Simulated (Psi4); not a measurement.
# BiH2I (SMILES [H][Bi]([H])[I]): HF-D4/def2-SVP (core potential), part 2 of 2

Psi4 1.11. Earlier steps stand in the parts before.

### Step 3. The doublet cation

Contents of input.dat:

```
memory 1600 MB

molecule geom {
  1 2
  Bi
  H 1 r2
  H 1 r3 2 a3
  I 1 r4 2 a4 3 d4

  r2 = 1.78217
  r3 = 1.782783
  a3 = 88.28438
  r4 = 2.764904
  a4 = 90.57923
  d4 = 90.61357
  units angstrom
}

set globals {
  basis def2-SVP
  reference rohf
  scf_type direct
  geom_maxiter 60
  g_convergence cfour
}

result, w = opt('hf-d4', return_wfn=True)
print_variables()
```

Launch:

```
psi4 -i input.dat -o output.dat -n 1
```

output.dat:

```text
Psi4 1.11 release

gradient() will perform analytic gradient computation.

   => Loading Basis Set <=

    Name: DEF2-SVP
    Role: ORBITAL
    Keyword: BASIS

    !!!  WARNING: ECP capability is in beta. Please check occupations closely.  !!!

   => HF-D4(BJ,EEQ)ATM: Empirical Dispersion <=

        a1 =       0.449592
        a2 =       3.357436
       alp =      16.000000
        s6 =       1.000000
        s8 =       1.616798
        s9 =       1.000000
        ga =       3.000000
        gc =       2.000000
        wf =       6.000000

         ---------------------------------------------------------
                                   SCF
                             ROHF Reference
                        1 Threads,   1525 MiB Core
         ---------------------------------------------------------

  ==> Geometry <==

    Molecular point group: c1
    Full point group: C1

    Geometry (in Angstrom), charge = 1, multiplicity = 2:

       Center              X                  Y                   Z               Mass
    ------------   -----------------  -----------------  -----------------  -----------------
         BI          -1.038295628936     0.005804382116     0.005022868347   208.980399100000
         H           -1.038295628936     0.005804382116     1.787192868347     1.007825032230
         H           -1.038295628936     1.787788223520     0.058397151153     1.007825032230
         I            1.726308555485    -0.023802389084    -0.022928371311   126.904471900000

  Running in c1 symmetry.

  Rotational constants: A =      2.64580  B =      0.02768  C =      0.02767 [cm^-1]
  Rotational constants: A =  79319.18078  B =    829.86615  C =    829.64948 [MHz]
  Nuclear repulsion =  131.923844366788586

  Charge       = 1
  Multiplicity = 2
  Electrons    = 49
  Nalpha       = 25
  Nbeta        = 24

  ==> Algorithm <==

  SCF Algorithm Type is DIRECT.
  DIIS enabled.
  MOM disabled.
  Fractional occupation disabled.
  Guess Type is SAD.
  Energy threshold   = 1.00e-08
  Density threshold  = 1.00e-08
  Integral threshold = 1.00e-12

  ==> Primary Basis <==

  Basis Set: DEF2-SVP
    Blend: DEF2-SVP
    Number of shells: 26
    Number of basis functions: 62
    Number of Cartesian functions: 66
    Spherical Harmonics?: true
    Max angular momentum: 2

  Core potential: DEF2-SVP
    Number of shells: 8
    Number of ECP primitives: 47
    Number of ECP core electrons: 88
    Max angular momentum: 3

   => Loading Basis Set <=

    Name: (DEF2-SVP AUX)
    Role: JKFIT
    Keyword: DF_BASIS_SCF

  Starting with a DF guess...

  ==> Integral Setup <==

  DFHelper Memory: AOs need 0.017 GiB; user supplied 1.118 GiB.
  SCF_SUBTYPE=INCORE selected. In-core MEM_DF algorithm will be used.
  Using in-core AOs.

  ==> MemDFJK: Density-Fitted J/K Matrices <==

    J tasked:                   Yes
    K tasked:                   Yes
    wK tasked:                   No
    Memory [MiB]:              1144
    Algorithm:                 Core
    Schwarz Cutoff:           1E-12
    Mask sparsity (%):       0.6764
    Fitting Condition:        1E-10

   => Auxiliary Basis Set <=

  Basis Set: (DEF2-SVP AUX)
    Blend: DEF2-UNIVERSAL-JKFIT
    Number of shells: 111
    Number of basis functions: 505
    Number of Cartesian functions: 710
    Spherical Harmonics?: true
    Max angular momentum: 6

  Minimum eigenvalue in the overlap matrix is 1.3365597308E-02.
  Reciprocal condition number of the overlap matrix is 3.5141793369E-03.
    Using symmetric orthogonalization.

  ==> Pre-Iterations <==

  SCF Guess: Superposition of Atomic Densities via on-the-fly atomic UHF (no occupation information).

   -------------------------
    Irrep   Nso     Nmo
   -------------------------
     A         62      62
   -------------------------
    Total      62      62
   -------------------------

  ==> Iterations <==

                           Total Energy        Delta E     RMS |[F,P]|

   @DF-ROHF iter SAD:  -505.77127494358774   -5.05771e+02   0.00000e+00
   @DF-ROHF iter   1:  -510.95271723289920   -5.18144e+00   4.37061e-03 DIIS
   @DF-ROHF iter   2:  -511.01208194927460   -5.93647e-02   3.11757e-03 DIIS
   @DF-ROHF iter   3:  -511.05488261617381   -4.28007e-02   5.30989e-04 DIIS
   @DF-ROHF iter   4:  -511.06090366641388   -6.02105e-03   4.31861e-04 DIIS
   @DF-ROHF iter   5:  -511.06492931809100   -4.02565e-03   2.56208e-04 DIIS
   @DF-ROHF iter   6:  -511.06675831890061   -1.82900e-03   9.49998e-05 DIIS
   @DF-ROHF iter   7:  -511.06675147579551    6.84311e-06   7.85214e-05 DIIS
   @DF-ROHF iter   8:  -511.06699668479871   -2.45209e-04   3.19611e-05 DIIS
   @DF-ROHF iter   9:  -511.06704597054113   -4.92857e-05   1.41531e-05 DIIS
   @DF-ROHF iter  10:  -511.06705636577487   -1.03952e-05   4.75110e-06 DIIS
   @DF-ROHF iter  11:  -511.06705721812887   -8.52354e-07   2.97100e-06 DIIS
   @DF-ROHF iter  12:  -511.06705764325704   -4.25128e-07   2.42560e-06 DIIS
   @DF-ROHF iter  13:  -511.06705817625800   -5.33001e-07   2.27713e-06 DIIS
   @DF-ROHF iter  14:  -511.06706027160624   -2.09535e-06   1.63753e-06 DIIS
   @DF-ROHF iter  15:  -511.06706206430590   -1.79270e-06   7.24791e-07 DIIS
   @DF-ROHF iter  16:  -511.06706213415907   -6.98532e-08   1.06238e-07 DIIS
   @DF-ROHF iter  17:  -511.06706213621385   -2.05478e-09   2.86785e-08 DIIS
   @DF-ROHF iter  18:  -511.06706213624966   -3.58114e-11   8.88282e-09 DIIS

  DF guess converged.

  ==> DirectJK: Integral-Direct J/K Matrices <==

[... 54 lines left out ...]
    Total Energy =                       -511.0671045878411860
[... 251 lines left out ...]
   @DF-ROHF iter   1:  -511.05984074919274    5.39863e-03   2.33329e-03 DIIS
[... 10 lines left out ...]
   @DF-ROHF iter  12:  -511.07716097595858   -4.53917e-09   2.28426e-07 DIIS
[... 22 lines left out ...]
  Energy and wave function converged.
[... 116 lines left out ...]
	Measures of convergence in internal coordinates in au.
[... 101 lines left out ...]
   @DF-ROHF iter   7:  -511.07756668148977   -1.73411e-08   3.27874e-07 DIIS
[... 22 lines left out ...]
   @ROHF iter  17:  -511.07760936013312   -2.36400e-09   1.28663e-07 DIIS
[... 36 lines left out ...]
 Dipole Y            :         -2.9029474            2.8568246           -0.0461229
[... 181 lines left out ...]
   @DF-ROHF iter   4:  -511.07717957958761   -3.21554e-05   1.62928e-05 DIIS
[... 10 lines left out ...]
   @DF-ROHF iter  15:  -511.07719819657274   -1.51009e-06   1.54340e-06 DIIS
[... 22 lines left out ...]
  Energy and wave function converged.
[... 116 lines left out ...]
	Measures of convergence in internal coordinates in au.
[... 101 lines left out ...]
   @DF-ROHF iter   7:  -511.07775664459058   -3.09439e-08   5.32545e-07 DIIS
[... 22 lines left out ...]
   @ROHF iter  17:  -511.07779990804710   -5.11078e+02   6.72520e-07 DIIS
[... 36 lines left out ...]
 Dipole X            :        -36.6906666           36.4153172           -0.2753494
[... 170 lines left out ...]
   @DF-ROHF iter   3:  -511.07723108094842   -7.84814e-05   2.81276e-05 DIIS
[... 10 lines left out ...]
   @DF-ROHF iter  14:  -511.07729222920511   -7.71540e-06   4.57324e-06 DIIS
[... 22 lines left out ...]
   @ROHF iter  24:  -511.07733564700209   -8.86757e-12   8.86191e-09 DIIS
[... 115 lines left out ...]
	                                 ==> Convergence Check <==
[... 91 lines left out ...]
   @DF-ROHF iter   6:  -511.07760710274340   -2.79695e-07   1.99314e-06 DIIS
[... 10 lines left out ...]
   @DF-ROHF iter  17:  -511.07761563311749   -1.72804e-11   7.02765e-09 DIIS
[... 34 lines left out ...]
    Two-Electron Energy =                 487.2312463731957450
[... 195 lines left out ...]
   @DF-ROHF iter   1:  -511.07620871714346    1.02735e-02   5.34192e-04 DIIS
[... 10 lines left out ...]
   @DF-ROHF iter  12:  -511.07761845355265   -1.31088e-05   2.70341e-06 DIIS
[... 22 lines left out ...]
   @ROHF iter  22:  -511.07767214078751   -5.11078e+02   6.61808e-07 DIIS
[... 36 lines left out ...]
 Dipole X            :        -36.3027364           36.0183022           -0.2844342
[... 181 lines left out ...]
   @DF-ROHF iter   3:  -511.07778872322433   -6.53567e-06   9.82760e-06 DIIS
[... 10 lines left out ...]
   @DF-ROHF iter  14:  -511.07779337312525   -8.60772e-08   1.18470e-07 DIIS
[... 34 lines left out ...]
    One-Electron Energy =               -1120.0995981280912019
[... 195 lines left out ...]
   @DF-ROHF iter   0:  -511.07864015016668   -5.11079e+02   3.58536e-04
[... 10 lines left out ...]
   @DF-ROHF iter  11:  -511.07782877159929   -4.91050e-06   2.37232e-06 DIIS
[... 22 lines left out ...]
   @ROHF iter  21:  -511.07788324717689   -1.12323e-10   3.59826e-08 DIIS
[... 36 lines left out ...]
 Dipole Z            :         -3.0430227            3.0048306           -0.0381921
[... 170 lines left out ...]
   @DF-ROHF iter   5:  -511.07786262900845   -2.17141e-06   3.57438e-06 DIIS
[... 10 lines left out ...]
   @DF-ROHF iter  16:  -511.07787602915687   -5.46038e-10   4.58986e-08 DIIS
[... 34 lines left out ...]
    Nuclear Repulsion Energy =            120.2022809393021134
[... 183 lines left out ...]
                           Total Energy        Delta E     RMS |[F,P]|
[... 11 lines left out ...]
   @DF-ROHF iter  10:  -511.07788758932668   -1.49178e-06   6.18063e-07 DIIS
[... 22 lines left out ...]
  Energy and wave function converged.
[... 116 lines left out ...]
	Measures of convergence in internal coordinates in au.
[... 90 lines left out ...]
   @DF-ROHF iter   7:  -511.07788950005954   -4.63376e-09   2.72230e-07 DIIS
[... 22 lines left out ...]
   @ROHF iter  17:  -511.07793365186251   -1.11640e-10   3.59102e-08 DIIS
[... 60 lines left out ...]
 Dipole Z            :         -4.7405010            4.6905694           -0.0499316
[... 4 lines left out ...]
	total time  =          1 seconds =       0.02 minutes

         ------------------------------------------------------------
                                   SCF GRAD
         ------------------------------------------------------------

  ==> Geometry <==

    Molecular point group: c1
    Full point group: C1

    Geometry (in Angstrom), charge = 1, multiplicity = 2:

       Center              X                  Y                   Z               Mass
    ------------   -----------------  -----------------  -----------------  -----------------
         BI          -1.156230785877    -0.068056251238    -0.066722074163   208.980399100000
         H           -1.156230785877    -0.068056251238     1.701705754733     1.007825032230
         H           -1.156230785877     1.699637498741    -0.117247577881     1.007825032230
         I            1.922391891238     0.099114506630     0.097291678452   126.904471900000

  Nuclear repulsion =  120.135993929687828

  ==> DirectJKGrad: Integral-Direct SCF Gradients <==

    Gradient:                    1
    J tasked:                  Yes
    K tasked:                  Yes
    wK tasked:                  No
    Integrals threads:           1
    Schwarz Cutoff:          1E-12

  -Total Gradient:
     Atom            X                  Y                   Z
    ------   -----------------  -----------------  -----------------
       1       -0.000011797494     0.000040009924     0.000029329940
       2        0.000008016016    -0.000023638153    -0.000010522885
       3       -0.000003517572    -0.000014745237    -0.000023855336
       4        0.000007299049    -0.000001626534     0.000005048281

	total time  =          2 seconds =       0.03 minutes

    			-----------------------------------------

    			 OPTKING 3.0: for geometry optimizations

    			        with contributions from

    			-----------------------------------------

	                            ===> Fragment 1 <==

	 Z (Atomic Numbers)          Masses                          Geom
	      83.000000            208.980399        -2.18495952 -0.12860768 -0.12608645
	       1.000000             1.007825         -2.18495952 -0.12860768  3.21575782
	       1.000000             1.007825         -2.18495952  3.21184939 -0.22156581
	      53.000000            126.904472         3.63279418  0.18729927  0.18385463

	 - Coordinate -           - BOHR/RAD -       - ANG/DEG -
	 R(1,2)           =         3.341844           1.768428
	 R(1,3)           =         3.341821           1.768416
	 R(1,4)           =         5.834562           3.087517
[... 5 lines of this table left out ...]
	 O(4,1,2,3)       =        -1.494872         -85.649839

	        --- Internal Coordinate Step in ANG or DEG, aJ/ANG or AJ/DEG ---
	-------------------------------------------------------------------------------
	           Coordinate      Previous         Force          Change          New
	           ----------      --------        ------          ------        ------
	               R(1,2)       1.76843        0.00009        0.00004       1.76847
	               R(1,3)       1.76842        0.00012        0.00006       1.76848
	               R(1,4)       3.08752       -0.00006       -0.00015       3.08737
[... 5 lines of this table left out ...]
	           O(4,1,2,3)     -85.64984        0.00000       -0.00223     -85.65207
	-------------------------------------------------------------------------------

	                                 ==> Convergence Check <==

	Measures of convergence in internal coordinates in au.

	Criteria marked as inactive (o), active & met (*), and active & unmet ( ).

	----------------------------------------------------------------------------------------------
	   Step    Total Energy     Delta E     Max Force     RMS Force      Max Disp      RMS Disp
	----------------------------------------------------------------------------------------------
	  Convergence Criteria              o             o    1.00e-04 *             o             o
	----------------------------------------------------------------------------------------------
	    13    -511.07793365   -1.73e-06 o    5.75e-05 o    2.43e-05 *    7.08e-04 o    3.66e-04 o  ~
	----------------------------------------------------------------------------------------------

Next Geometry in Ang
	Fragment 1 (Ang)

	   Bi  -1.1561068555  -0.0683800495  -0.0668361709
	    H  -1.1566389153  -0.0676740353   1.7016324930
	    H  -1.1558999567   1.6993916562  -0.1168178668
	    I   1.9223452611   0.0993019314   0.0970493258

    Final optimized geometry and variables:
    Molecular point group: c1
    Full point group: C1

    Geometry (in Angstrom), charge = 1, multiplicity = 2:

    BI
    H             1          r2
    H             1          r3      2          a3
    I             1          r4      2          a4      3          d4

    a3        =   91.6372237310
    a4        =   86.9549253700
    d4        =   86.8918628195
    r2        =    1.7684278289
    r3        =    1.7684156808
    r4        =    3.0875174755

  Variable Map:
  ----------------------------------------------------------------------------
  "CURRENT ENERGY"                                =>    -511.077933651871
  "CURRENT REFERENCE ENERGY"                      =>    -511.077933651871
  "DD SOLVATION ENERGY"                           =>       0.000000000000
  "DISPERSION CORRECTION ENERGY"                  =>      -0.008963913724
  "HF KINETIC ENERGY"                             =>     183.553835751750
  "HF POTENTIAL ENERGY"                           =>    -694.631769403621
  "HF TOTAL ENERGY"                               =>    -511.077933651871
  "HF VIRIAL RATIO"                               =>       3.784348970746
  "HF-D4(BJ,EEQ)ATM DISPERSION CORRECTION ENERGY" =>      -0.008963913724
  "NUCLEAR REPULSION ENERGY"                      =>     120.135993929688
  "ONE-ELECTRON ENERGY"                           =>   -1120.006376832549
  "OPTIMIZATION ITERATIONS"                       =>      13.000000000000
  "PCM POLARIZATION ENERGY"                       =>       0.000000000000
  "PE ENERGY"                                     =>       0.000000000000
  "SCF ITERATION ENERGY"                          =>    -511.077933651871
  "SCF ITERATIONS"                                =>      18.000000000000
  "SCF TOTAL ENERGY"                              =>    -511.077933651871
  "TWO-ELECTRON ENERGY"                           =>     488.792449250990

  Array Variable Map:
  ----------------------------------------------------------------------------
  "-D GRADIENT"                                   =>      -0.000446829466 ... -0.000127442401 4 by 3
  "CURRENT DIPOLE"                                =>      -0.265687291290 ... -0.049931612308 1 by 3
  "CURRENT GRADIENT"                              =>      -0.000011797494 ... 0.000005048281 4 by 3
  "DISPERSION CORRECTION GRADIENT"                =>      -0.000446829466 ... -0.000127442401 4 by 3
  "HF TOTAL GRADIENT"                             =>      -0.000011797494 ... 0.000005048281 4 by 3
  "HF-D4(BJ,EEQ)ATM DISPERSION CORRECTION GRADIENT" =>      -0.000446829466 ... -0.000127442401 4 by 3
  "SCF DIPOLE"                                    =>      -0.265687291290 ... -0.049931612308 1 by 3
  "SCF TOTAL ENERGIES"                            =>    -511.077933649526 ... -511.077933651871 1 by 4
  "SCF TOTAL GRADIENT"                            =>      -0.000011797494 ... 0.000005048281 4 by 3

    Psi4 run time: 0:00:54.77

[set-up sections that repeat, and orbital energies of the middle runs, are left out above]
```

The script printed:

```text
Optimizer: Optimization complete!
```

Run time: 56 s. Hardware: 1 thread of INTEL XEON PLATINUM 8581C at 2.10GHz (Emerald Rapids), shared host; peak memory 0.22 GiB.

Step by step:

| step | energy from the first frame kept (eV) | largest force (eV/Å) |
| --- | --- | --- |
| 0 | 0.0000 | 2.1645 |
| 1 | -0.2748 | 0.3856 |
| 2 | -0.2858 | 0.2830 |
| 3 | -0.2758 | 0.5827 |
| 4 | -0.2910 | 0.1648 |
| 5 | -0.2784 | 0.3069 |
| 6 | -0.2872 | 0.2190 |
| 7 | -0.2876 | 0.1649 |
| 8 | -0.2921 | 0.0538 |
| 9 | -0.2933 | 0.0798 |
| 10 | -0.2943 | 0.0459 |
| 11 | -0.2946 | 0.0128 |
| 12 | -0.2947 | 0.0026 |

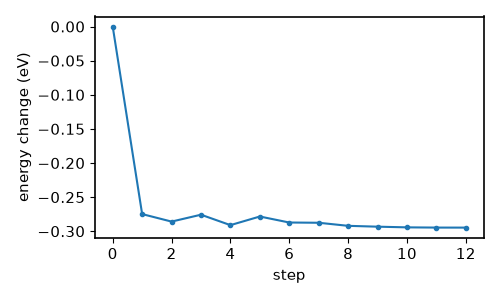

Energy along the run.

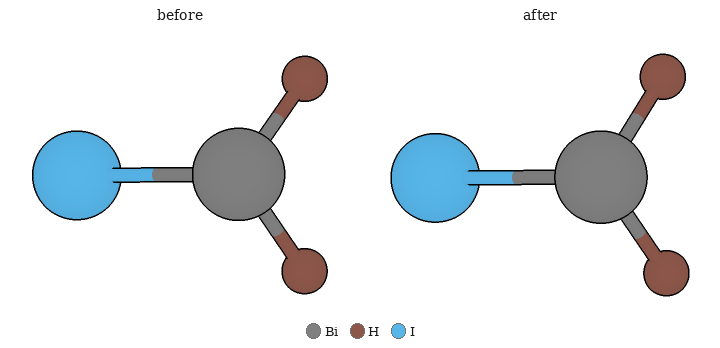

Before and after, at one scale.

After the run. Bond lengths: Bi1–I4 3.088 Å, Bi1–H2 1.768 Å, Bi1–H3 1.768 Å. Angles: H2–Bi1–I4 87.0°, H3–Bi1–I4 87.0°, H2–Bi1–H3 91.6°.

### Step 4. Outcome

The summary covers parts 1 to 2.

At HF-D4/def2-SVP (core potential):

| quantity | value |
| --- | --- |
| singlet BiH2I: total energy at the end | -511.39410 Eh |
| singlet BiH2I: dipole moment | 3.67 D |
| singlet BiH2I: HOMO energy | -9.39 eV |
| singlet BiH2I: LUMO energy | 0.62 eV |
| singlet BiH2I: HOMO–LUMO gap | 10.02 eV |
| singlet BiH2I: dispersion energy | -27.34 kJ/mol |
| doublet cation: total energy at the end | -511.07793 Eh |
| doublet cation: dispersion energy | -23.53 kJ/mol |
| adiabatic ionisation energy (to the doublet cation, no zero-point term) | 8.603 eV |

**Reading.** The adiabatic ionisation energy (to the doublet cation, no zero-point term) is 8.60 eV (830 kJ/mol). The optimisation (singlet BiH2I) took 6 steps and changed the energy by -0.055 eV. The optimisation (doublet cation) took 13 steps and changed the energy by -0.295 eV.
